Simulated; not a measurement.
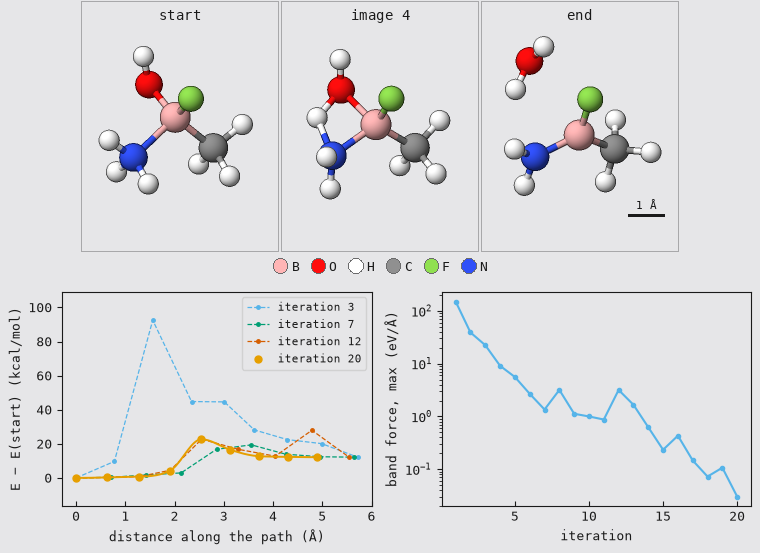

NEB run on CH7BFNO. Images are numbered from 0 (start) to 8 (end). The plot follows the band through its iterations. A ball-and-stick model, seen at a tilt.

Method: RKS PBE0/def2-SVP. Settings: 7 movable images; climbing image; force threshold 0.05 eV/Å; iteration limit 60; starting path through a guess of the saddle point.

How did the profile develop, and is the result final?

Answer. The result is final at these settings. The band converged in 20 iterations. The largest component of the band force went from 150 to 0.03 eV/Å. The climbing image converged on the top of the path. Its vibrational analysis gives one imaginary mode (1119i cm⁻¹), as a transition state must have. The first iteration put the highest image at 692.7 kcal/mol. Forward barrier 22.7 kcal/mol, backward barrier 10.5 kcal/mol, with image 4 at the top; the reaction energy is +12.2 kcal/mol.

Cost: 6.3 min on 2 threads of Arm Neoverse V1, with other jobs on the host, peak memory 0.23 GiB.
